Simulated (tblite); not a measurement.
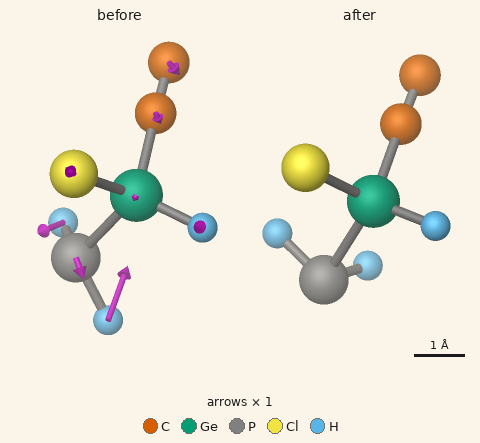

The structure of C2H3ClGeP (multiplicity 2) before (left) and after (right) a relaxation, at one scale. The purple arrows give the displacements, at their true length.

A ball-and-stick model, seen from a free direction.

Level of theory: GFN2-xTB geometry optimisation, gas phase (tblite 0.8.0). 

Q: Describe what moved and what it gained.

A: The energy falls by 16.1 kcal/mol in 91 geometry steps. An H atom moves most after the best rigid fit: 1.32 Å. Largest moves by element: H 1.32 Å, P 0.47 Å, C 0.38 Å, Cl 0.33 Å, Ge 0.13 Å. Near-neighbour distances that change, for instance: H–P 1.456 → 1.391 Å, Cl–Ge 2.175 → 2.111 Å, Ge–P 2.274 → 2.334 Å, H–P 1.432 → 1.392 Å. Bond angles that change, for instance: Ge–P–H 113.1° → 92.6°, Ge–P–H 111.9° → 91.8°, H–P–H 107.2° → 92.7°. Cost: 0.44 s on 1 thread of Arm Neoverse V2, on a shared host.
